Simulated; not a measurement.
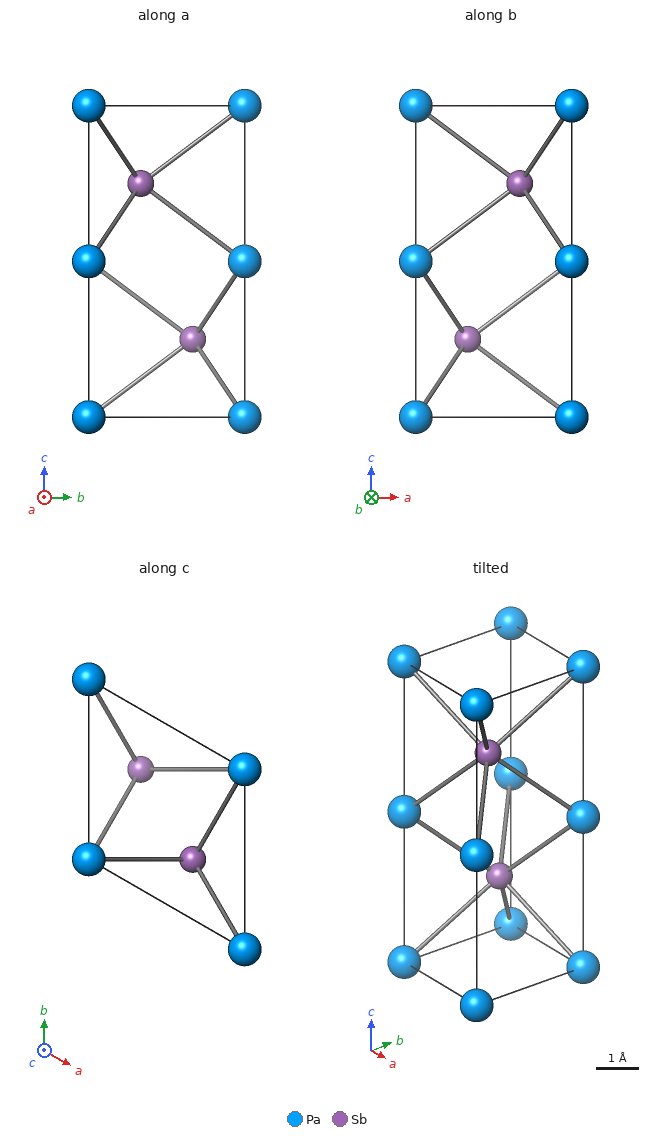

The figure gives a ball-and-stick picture of the atoms, viewed along the a axis, along the b axis, along the c axis and slightly off an axis. The parallelepiped is the conventional unit cell.

Lattice parameters: a = 4.3548 Å, b = 4.3548 Å, c = 7.5335 Å, α = 90.000°, β = 90.000°, γ = 120.000°.

**Record the structure as a CIF in P1 with every atom of the cell.**

```cif
data_structure
_symmetry_space_group_name_H-M 'P 1'
_symmetry_Int_Tables_number 1
_cell_length_a 4.3548
_cell_length_b 4.3548
_cell_length_c 7.5335
_cell_angle_alpha 90.000
_cell_angle_beta 90.000
_cell_angle_gamma 120.000
_cell_volume 123.73
loop_
_atom_site_label
_atom_site_type_symbol
_atom_site_fract_x
_atom_site_fract_y
_atom_site_fract_z
_atom_site_occupancy
Pa1 Pa 0.0000 0.0000 0.0000 1
Pa2 Pa 0.0000 0.0000 0.5000 1
Sb1 Sb 0.3333 0.6667 0.2500 1
Sb2 Sb 0.6667 0.3333 0.7500 1
```

The structure comes from a structure type filled with these elements by a generator (whether the compound takes this form wasn't checked). The cell was then strained or its atoms displaced on purpose. It was set up as input for a calculation with the program.

The PBE+U fixed-volume relaxation behind this (4 atoms in its input) was stopped at its time limit after 71 s of wall time on 2 threads (processor not recorded). The program was a development build.
